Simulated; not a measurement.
# Zn-Ag-Ag-Zn stack of (111) layers: phonon-mediated transition temperature

Wanted: λ, ω_log and Tc of Zn-Ag-Ag-Zn stack of (111) layers. The cell shown first is a relaxed one, from steps not shown here.

Calculated with an electronic-structure code; DFT PBEsol, scalar-relativistic, plane waves, PAW; PAW set soft_1.

### Step 1. The cell after earlier relaxation steps

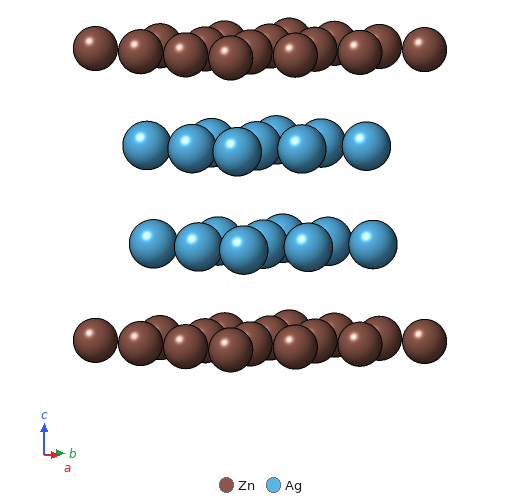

Start, viewed from the side, with the c axis up; zinc brown, silver blue. 3×3×1 cells are drawn. Some periodic images of atoms are drawn too.

The cell holds 4 atoms: 2 Zn and 2 Ag. Its edges and angles: a = 2.729 Å, b = 2.729 Å, c = 37.968 Å, α = 90.0°, β = 90.0°, γ = 120.0°. Vacuum lies along c.

### Step 2. Electron–phonon run: q 3×3×1, k 9×9×1, scattering 18×18×1

The run that gives the couplings also evaluates McMillan's and Allen and Dynes's formulas and, where asked, the Eliashberg equations, over a range of μ*.

Contents of input.yaml:

```yaml
crystal:
  lattice:
    - [2.7291658354, -2.7242e-06, 0.0]
    - [-1.3645805585, 2.3635283067, 0.0]
    - [0.0, 0.0, 37.9681770654]
  atoms:
    - { symbol: Zn, position: [0.0, 0.0, 0.1430079887] }
    - { symbol: Ag, position: [0.3333333333, 0.6666666667, 0.2054453083] }
    - { symbol: Ag, position: [0.6666666667, 0.3333333333, 0.2708506689] }
    - { symbol: Zn, position: [0.0, 0.0, 0.3332879885] }
  periodic: [true, true, false]
kpoints:
  mp_grid: { grid: [9, 9, 1] }
hamiltonian:
  xc: pbesol
  pseudopotentials: { kind: paw, paw: { folder: soft_1 }, xc_functional: pbe }
scf:
  occupations: { method: methfessel_paxton, width: 0.2 }
output:
  eigenvalues: true
phonons:
  method: dfpt
  qmesh: [3, 3, 1]
  temperatures: { t_max: 1000, t_step: 50 }
  qpath:
    path:
      - [0.0, 0.0, 0.0]
      - [0.5, 0.0, 0.0]
      - [0.33333333, 0.33333333, 0.0]
      - [0.0, 0.0, 0.0]
    npoints: 10
  electrical_resistivity:
    mesh: [18, 18, 1]
    temperatures: [20.0, 50.0, 77.0, 100.0, 150.0, 200.0, 300.0, 400.0, 600.0, 800.0]
  superconductivity: { mesh: [18, 18, 1] }
```

Command:

```
$ dft run input.yaml --threads 4 --pin off --max-ram 12288MiB --backend cpu --events-out ev --progress --plain --runs-dir out
```

Numbers of over 12 decimals in the logs are rounded to 6 here.

Output:

```text
Warning: crystal.symmetry: narrowed to the stabiliser of the run's FFT grids — unitary ops 12 → 6. A phonons.method: dfpt run fills in the rows of the dynamical matrix that it does not solve by its symmetry operations, which is exact only for operations that map its FFT grids onto themselves: filled in by any other, the frequencies could depend on the order in which like atoms are typed, or, by more than the grids' own error, on where the crystal sits among the grids' points. Excluded: 6 operations. The run can therefore solve more perturbations, solve them on more k-points, or both, and cost more. [rest of the remark cut]
Engine: dft, aarch64-unknown-linux-gnu
Pseudopotentials: kind: paw
Pseudopotential: Zn, paw, valence charge 12, recommended cutoff 420 eV (normal), soft_1/Zn.paw
Pseudopotential: Ag, paw, valence charge 19, recommended cutoff 420 eV (normal), soft_1/Ag.paw
Functional definition: PBEsol
  exchange = pbesol_x
  correlation = pbesol_c
Crystal: 4 atoms, lattice volume = 244.912 Å³
Basis set: ecut = 420 eV, 4825 PW (Γ), exchange–correlation on 40×40×512 points (8 copies of the dense FFT grid, shifted against one another)
Bands: 38, of which v1, the nominal top of the filled ones, is band 31 counted from 1 (30 counted from 0)
Symmetry: 12 space group operations
k-points: 12 of 81 (irreducible under 6 space group operations, time reversal used)
Non-local potential: Zn, projectors of the file, l = 0: 2, l = 1: 2, l = 2: 3, l = 3: 1
Non-local potential: Ag, projectors of the file, l = 0: 3, l = 1: 2, l = 2: 2, l = 3: 1
PAW form: soft (Blöchl's): semilocal exchange-correlation on the pseudo side does not see the compensation charge
PAW frozen core: Zn, regenerated for the run's functional, and the local potential with it (the file was generated under x = pbe(κ = 0.804, μ = 0.219515), c = pbe(β = 0.066725))
PAW frozen core: Ag, regenerated for the run's functional, and the local potential with it (the file was generated under x = pbe(κ = 0.804, μ = 0.219515), c = pbe(β = 0.066725))
PAW one-centre angular grid: Zn, 590 points (default); XC on 64 Gauss nodes
PAW one-centre angular grid: Ag, 590 points (default); XC on 64 Gauss nodes
Initial density: superposition of atomic densities (neutral atoms: chi_scale 0, normalization atom)
Initial wavefunctions: pseudopotential atomic-orbital guess
Functional: x = pbesol(κ = 0.804, μ = 0.123457), c = pbesol(β = 0.046)
SCF iter   1: F=—  HF=-21606.530282 eV  |F-HF|=—  |Δ(HF+E_count)|=         —  Δρ=3.66e-2  dr2=3.30e0  ethr=3.10e-3  ⟨swp⟩=17.2  Hψ=3758  notcnv=0
preconditioner: auto → LDOS  [metal: Δε(μ)=0.119 eV  Ē_g=9.711 eV  σ=0.200 eV  W_gap=0.47  n_scr=26 (ndim 8)  ℏωp=16.1 eV  f_vac=0.711  D(μ)=3.02/eV (n_scr^D=18)  β→1.0]
SCF iter   2: F=—  HF=-21607.027925 eV  |F-HF|=—  |Δ(HF+E_count)|=   4.98e-1  S|Δr|=    0.00e0  Δρ=4.85e-2  dr2=4.93e0  ethr=3.10e-3  ⟨swp⟩=3.7  Hψ=1248  notcnv=0  defer=25
SCF iter   3: F=—  HF=-21605.589296 eV  |F-HF|=—  |Δ(HF+E_count)|=    1.44e0  S|Δr|=    0.00e0  Δρ=8.50e-3  dr2=1.51e-1  ethr=3.10e-3  ⟨swp⟩=3.3  Hψ=1217  notcnv=0  defer=25
SCF iter   4: F=—  HF=-21605.609269 eV  |F-HF|=—  |Δ(HF+E_count)|=   2.00e-2  S|Δr|=    0.00e0  Δρ=6.44e-3  dr2=7.35e-2  ethr=2.44e-4  ⟨swp⟩=2.7  Hψ=1071  notcnv=0  defer=25
SCF iter   5: F=—  HF=-21605.591616 eV  |F-HF|=—  |Δ(HF+E_count)|=   1.77e-2  S|Δr|=    0.00e0  Δρ=1.19e-3  dr2=5.42e-3  ethr=1.19e-4  ⟨swp⟩=3.0  Hψ=910  notcnv=0  defer=26
SCF iter   6: F=—  HF=-21605.592435 eV  |F-HF|=—  |Δ(HF+E_count)|=   8.20e-4  S|Δr|=    0.00e0  Δρ=1.07e-3  dr2=2.43e-3  ethr=8.75e-6  ⟨swp⟩=3.5  Hψ=1209  notcnv=0  defer=26
SCF iter   7: F=—  HF=-21605.591900 eV  |F-HF|=—  |Δ(HF+E_count)|=   5.35e-4  S|Δr|=    0.00e0  Δρ=2.03e-4  dr2=1.49e-4  ethr=3.92e-6  ⟨swp⟩=2.9  Hψ=848  notcnv=0  defer=26
SCF iter   8: F=—  HF=-21605.591911 eV  |F-HF|=—  |Δ(HF+E_count)|=   1.04e-5  S|Δr|=    0.00e0  Δρ=1.51e-4  dr2=4.01e-5  ethr=2.40e-7  ⟨swp⟩=3.1  Hψ=1035  notcnv=0  defer=26
SCF iter   9: F=—  HF=-21605.591898 eV  |F-HF|=—  |Δ(HF+E_count)|=   1.29e-5  S|Δr|=    0.00e0  Δρ=4.05e-5  dr2=2.10e-6  ethr=6.47e-8  ⟨swp⟩=3.6  Hψ=1029  notcnv=0  defer=26
SCF iter  10: F=—  HF=-21605.591995 eV  |F-HF|=—  |Δ(HF+E_count)|=   9.73e-5  S|Δr|=    0.00e0  Δρ=7.83e-6  dr2=1.29e-7  ethr=3.38e-9  ⟨swp⟩=3.2  Hψ=1015  notcnv=0  defer=26
[...]
SCF 1 converged in 16 iterations: F = -21605.591995 eV  dr2 = 1.39e-12
  greatest PAW one-centre occupation: 1.001 electrons in one spin orbital (limit 2), on the Ag atom at site 2 (counted from 0), in its partial waves of l = 0
phonons: the bands overlap, so this run is a metal and interpolates without the dipole-dipole term. If the crystal is really an insulator or semiconductor, its LO-TO splitting is missing
NSCF: frozen V_eff on 12 k-points
WARN: eigensolver did not converge (k=6): 1 band(s) unlocked after 2 eigensolves, warm-restarted (20 sweeps on the last) at ethr=3.18e-12 eV (storage-precision floor; scheduled 1.00e-12 eV) (lowest unlocked band 37, counted from 0; max residual 2.30e-5 eV among the unlocked bands, 2.30e-5 eV over every band; other slots of this pass that fall short are told together in one closing line; warning suppressed until the next SCF loop or pass starts)
WARN: eigensolver did not converge in 2 slots of this pass, the one above among them; of largest residual over every band (k=7): 1 band(s) unlocked (lowest unlocked band 37, counted from 0; max residual 1.71e-3 eV among the unlocked bands, 1.71e-3 eV over every band); of lowest unlocked band (k=6): band 37
NSCF: frozen V_eff on 41 k-points
DFPT response loops at q = (0, 0, 0) (fractional): preconditioner auto → none (partly filled bands, converged f_vac=0.710); β = 0.50; Broyden in place of MSR1
NSCF: frozen V_eff on 162 k-points
DFPT response loops at q = (0, 0.333333, 0) (fractional): mixed as the last ones told, above
NSCF: frozen V_eff on 162 k-points
DFPT response loops at q = (0.333333, 0.333333, 0) (fractional): mixed as the last ones told, above
k-points: 12 of 81
[...]
SCF iter   7: F=—  HF=-21605.591900 eV  |F-HF|=—  |Δ(HF+E_count)|=   5.35e-4  S|Δr|=    0.00e0  Δρ=2.03e-4  dr2=1.49e-4  ethr=3.92e-6  ⟨swp⟩=2.9  Hψ=848  notcnv=0  defer=26
SCF iter   8: F=—  HF=-21605.591911 eV  |F-HF|=—  |Δ(HF+E_count)|=   1.04e-5  S|Δr|=    0.00e0  Δρ=1.51e-4  dr2=4.01e-5  ethr=2.40e-7  ⟨swp⟩=3.1  Hψ=1035  notcnv=0  defer=26
SCF iter   9: F=—  HF=-21605.591898 eV  |F-HF|=—  |Δ(HF+E_count)|=   1.29e-5  S|Δr|=    0.00e0  Δρ=4.05e-5  dr2=2.10e-6  ethr=6.47e-8  ⟨swp⟩=3.6  Hψ=1029  notcnv=0  defer=26
[...]
100.00      6.3338e0              no      6.3338e0      6.3338e0      0.0000e0        6.6122e0          8.3501e0
    150.00      1.0491e1              no      1.0491e1      1.0491e1      0.0000e0        1.0972e1          1.3663e1
    200.00      1.4651e1              no      1.4651e1      1.4651e1      0.0000e0        1.5337e1          1.8953e1
    300.00      2.2899e1              no      2.2899e1      2.2899e1      0.0000e0        2.3940e1          2.9412e1
    400.00      3.1100e1              no      3.1100e1      3.1100e1      0.0000e0        3.2457e1          3.9768e1
    600.00      4.7604e1              no      4.7604e1      4.7604e1      0.0000e0        4.9480e1          6.0445e1
    800.00      6.3922e1              no      6.3922e1      6.3922e1      0.0000e0        6.6415e1          8.0736e1
  sheet resistance at 20 K: 0.5994 Ω
  mean free path at 20 K (of a tensor half of its trace): 1427 nm by what each carries, 1125 by the Fermi surface alone
  sheet resistance at 50 K: 5.740 Ω
  mean free path at 50 K (of a tensor half of its trace): 137 nm by what each carries, 118 by the Fermi surface alone
  Hall coefficient in a weak field at 50 K (along the normal): (none: it, or that of a finer mesh, parts from a neighbouring mesh's by over half of the finer one's) (as a tensor it moves by 73.6 % between the two finest meshes); by each state's relaxation time: 1.455e-10 m³/C; by a constant relaxation time: 7.301e-11 m³/C
  sheet resistance at 77 K: 11.63 Ω
  mean free path at 77 K (of a tensor half of its trace): 66.0 nm by what each carries, 58.0 by the Fermi surface alone
  Hall coefficient in a weak field at 77 K (along the normal): (none: it, or that of a finer mesh, parts from a neighbouring mesh's by over half of the finer one's) (as a tensor it moves by 67.5 % between the two finest meshes); by each state's relaxation time: 1.311e-10 m³/C; by a constant relaxation time: 7.254e-11 m³/C
  sheet resistance at 100 K: 16.68 Ω
  mean free path at 100 K (of a tensor half of its trace): 45.7 nm by what each carries, 40.4 by the Fermi surface alone
  Hall coefficient in a weak field at 100 K (along the normal): (none: it, or that of a finer mesh, parts from a neighbouring mesh's by over half of the finer one's) (as a tensor it moves by 63.6 % between the two finest meshes); by each state's relaxation time: 1.237e-10 m³/C; by a constant relaxation time: 7.207e-11 m³/C
  sheet resistance at 150 K: 27.63 Ω
  mean free path at 150 K (of a tensor half of its trace): 27.6 nm by what each carries, 24.4 by the Fermi surface alone
  Hall coefficient in a weak field at 150 K (along the normal): (none: it, or that of a finer mesh, parts from a neighbouring mesh's by over half of the finer one's) (as a tensor it moves by 59.8 % between the two finest meshes); by each state's relaxation time: 1.160e-10 m³/C; by a constant relaxation time: 7.129e-11 m³/C
  sheet resistance at 200 K: 38.59 Ω
  mean free path at 200 K (of a tensor half of its trace): 19.8 nm by what each carries, 17.5 by the Fermi surface alone
  Hall coefficient in a weak field at 200 K (along the normal): (none: it, or that of a finer mesh, parts from a neighbouring mesh's by over half of the finer one's) (as a tensor it moves by 58.6 % between the two finest meshes); by each state's relaxation time: 1.125e-10 m³/C; by a constant relaxation time: 7.060e-11 m³/C
  sheet resistance at 300 K: 60.31 Ω
  mean free path at 300 K (of a tensor half of its trace): 12.7 nm by what each carries, 11.2 by the Fermi surface alone
  Hall coefficient in a weak field at 300 K (along the normal): (none: it, or that of a finer mesh, parts from a neighbouring mesh's by over half of the finer one's) (as a tensor it moves by 59.3 % between the two finest meshes); by each state's relaxation time: 1.083e-10 m³/C; by a constant relaxation time: 6.881e-11 m³/C
  sheet resistance at 400 K: 81.91 Ω
  mean free path at 400 K (of a tensor half of its trace): 9.41 nm by what each carries, 8.23 by the Fermi surface alone
  sheet resistance at 600 K: 125.4 Ω
  mean free path at 600 K (of a tensor half of its trace): 6.17 nm by what each carries, 5.38 by the Fermi surface alone
  sheet resistance at 800 K: 168.4 Ω
  mean free path at 800 K (of a tensor half of its trace): 4.61 nm by what each carries, 4.01 by the Fermi surface alone
  the resistivity times a path that all electrons share, by the Fermi surface of the deck's mesh alone (half of the trace): 2.561e-15 Ω·m²
  not converged in the mesh (λ; λ_tr; the resistivity at 20 K by 36.18 %; the resistivity at 50 K by 40.49 %; the resistivity at 77 K by 41.66 %; the resistivity at 100 K by 40.86 %; the resistivity at 150 K by 37.84 %; the resistivity at 200 K by 35.08 %; the resistivity at 300 K by 31.63 %; the resistivity at 400 K by 29.37 %; the resistivity at 600 K by 25.70 %; the resistivity at 800 K by 23.26 %): between neighb [...]
  vibrations of 9 cells: unjudged by the run; compare a larger repeat
  the changes of the potential over all sites missed a rigid shift's by 0.09 % (the site terms' by 0.03 %)
  at the force constants' own smearing the fine mesh and the k-points of their solves give squared frequencies that differ by 50.2 % of the larger at the most, at (0.3333, 0.3333, 0)
--- Superconductivity: potentials and phonons of a 3×3×1 supercell ---
           mesh         λ    ħω_log (meV)  μ* declared at (meV)
        18×18×1    0.5137           7.381               10.456
          9×9×1    0.6763           7.948               10.646
  λ by the species' shares of the modes' patterns: Zn 0.2993, Ag 0.2144
  with the Fermi level up to 28.0 meV (the hardest mode) off, states and modes as they are: density of states 0.6016 to 0.6107 /eV of one spin and cell, λ 0.5112 to 0.5145
  transition temperature on the deck's mesh (K), isotropic and anisotropic, restricted to the Fermi surface (FSR) and over the full bandwidth (FBW), and the last with the density of states resolved in a narrower window:
        μ*   McMillan   Allen–Dynes      iso. FSR      iso. FBW    aniso. FSR    aniso. FBW  narrow window
      0.08      1.509         1.552         1.352         1.344         1.446         1.442          1.442
      0.10      1.156         1.186         0.989         0.985         1.073         1.071          1.071
      0.12      0.852         0.871         0.695         0.696         0.770         0.771          0.770
      0.13      0.718         0.734         0.573         0.576         0.642         0.645          0.644
      0.14      0.597         0.610         0.467         0.471         0.530         0.534          0.533
      0.16      0.394         0.401         0.296         0.303         0.348         0.354          0.353
      0.20      0.131         0.134    none_found         0.103         0.125         0.132          0.131
  none_found: no transition down to 0.1 K
  isotope coefficients −∂ln Tc/∂ln M under μ* = 0.13, the force constants as they are, of the isotropic transitions restricted to the Fermi surface and over the full bandwidth: Zn 0.181 and 0.177, Ag 0.151 and 0.149
  gaps at the Fermi level over the full bandwidth under μ* = 0.1, 0.268 K: 0.105 to 0.251 meV
  gaps at the Fermi level over the full bandwidth under μ* = 0.13, 0.161 K: 0.059 to 0.166 meV
  gaps at the Fermi level over the full bandwidth under μ* = 0.16, 0.089 K: 0.030 to 0.102 meV
  not converged in the mesh (λ, the transition temperature): between neighbouring meshes, the two finest first, λ moves by 31.65 % and the anisotropic transition temperature over the full bandwidth at μ* = 0.13 by 223.15 %; converged means that the two finest part by at most 2.00 % and 5.00 %
  vibrations of 9 cells: unjudged by the run; compare a larger repeat
  the changes of the potential over all sites missed a rigid shift's by 0.09 % (the site terms' by 0.03 %)
  at the force constants' own smearing the fine mesh and the k-points of their solves give squared frequencies that differ by 50.2 % of the larger at the most, at (0.3333, 0.3333, 0)
[key lines of the parts left out:]
SCF converged after 16 iterations
Free energy (F): -21605.591995 eV
Fermi energy:    -4.761518 eV
```

Run time: 9.5 min. Hardware: 4 threads of Arm Neoverse V1, shared host; peak memory 3 GiB.

This step gave:

```
metallic on mesh                                                               : yes
gap on the k-mesh                                                              : 0 eV
zero point energy                                                              : 0.07885 eV/cell
share of imaginary modes in the plain interpolation between solved wavevectors : 0
highest frequency, solved or plainly interpolated                              : 224.2 cm⁻¹
cell height                                                                    : 37.97 Å
sheet resistance 300K                                                          : 60.31 Ω/square, mean in the plane
resistivity at 300 K                                                           : 22.9 μΩ cm, mean of the axes, of the whole cell with its vacuum
coupling constant λ                                                            : 0.5137
density of states at the Fermi level                                           : 0.6072 states/eV a spin and cell
log mean phonon energy ħω_log                                                  : 7.381 meV
transport coupling constant λ_tr                                               : 0.3845, 0.3845, 0 (xx, yy, zz)
Drude plasma energy                                                            : 4.583, 4.583, 0 eV (xx, yy, zz), of the whole cell with its vacuum
second-moment phonon energy ħω₂                                                : 10.46 meV
```

An empty cell: under 1 mK by a formula, or no transition down to the floor of the Eliashberg search. Transition temperatures:

```tsv
μ*	McMillan Tc (K)	Allen–Dynes Tc (K)	isotropic Fermi-surface Tc (K)	isotropic full bandwidth Tc (K)	anisotropic Fermi-surface Tc (K)	anisotropic full bandwidth Tc (K)	anisotropic narrow window Tc (K)
0.08	1.51	1.55	1.35	1.34	1.45	1.44	1.44
0.1	1.16	1.19	0.989	0.985	1.07	1.07	1.07
0.12	0.852	0.871	0.695	0.696	0.77	0.771	0.77
0.13	0.718	0.734	0.573	0.576	0.642	0.645	0.644
0.14	0.597	0.61	0.467	0.471	0.53	0.534	0.533
0.16	0.394	0.401	0.296	0.303	0.348	0.354	0.353
0.2	0.131	0.134	-	0.103	0.125	0.132	0.131
```

(Continued in part 2 of 2.)

[Logs are printed without paths, hosts, clocks, repeated set-up lines and the standing remarks that a program may print on its own settings, such as how far it seeks lower states.]

[Hosts, paths, dates, database ids (printed as entryN), source tags and the programs' standing remarks are cut or masked in the printed files.]
